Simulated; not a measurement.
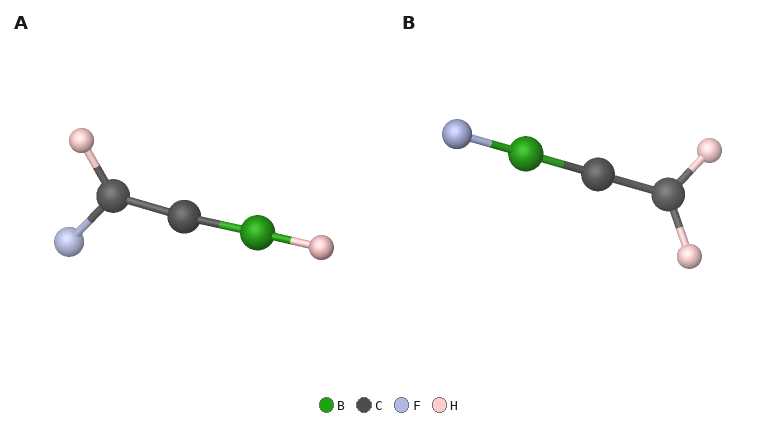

2 stationary structures of one formula. Geometries: PBE0-D4/def2-TZVP. Electronic energies: RHF-CCSD(T) (frozen core)/def2-TZVPP, without zero-point energy. No frequency run is at hand to confirm each as a minimum.

Question: Rank them by energy, lowest first.

Answer: B is lowest; A lies 1.496 eV above it (Cs).

Give E(B) − E(A) in eV at these levels too: RHF-CCSD(T) (frozen core)/def2-TZVPP; PBE0-D4/def2-TZVP; ωB97M-V/def2-TZVPP; PBE-D4/def2-TZVPP; r2SCAN-D4/def2-TZVPP; B3LYP-D4/def2-TZVPP; PBE0-D4/def2-TZVPP.

```tsv
level	E(B) − E(A) (eV)
RHF-CCSD(T) (frozen core)/def2-TZVPP	−1.496
PBE0-D4/def2-TZVP	−1.457
ωB97M-V/def2-TZVPP	−1.487
PBE-D4/def2-TZVPP	−1.376
r2SCAN-D4/def2-TZVPP	−1.423
B3LYP-D4/def2-TZVPP	−1.466
PBE0-D4/def2-TZVPP	−1.458
```

Time and hardware: 14 timed runs behind this (inputs of 6 atoms) took 1.1 to 20 s of wall time each (median 2.5 s), on 2 threads of Arm Neoverse V1. The hosts were shared, and the program was a development build.
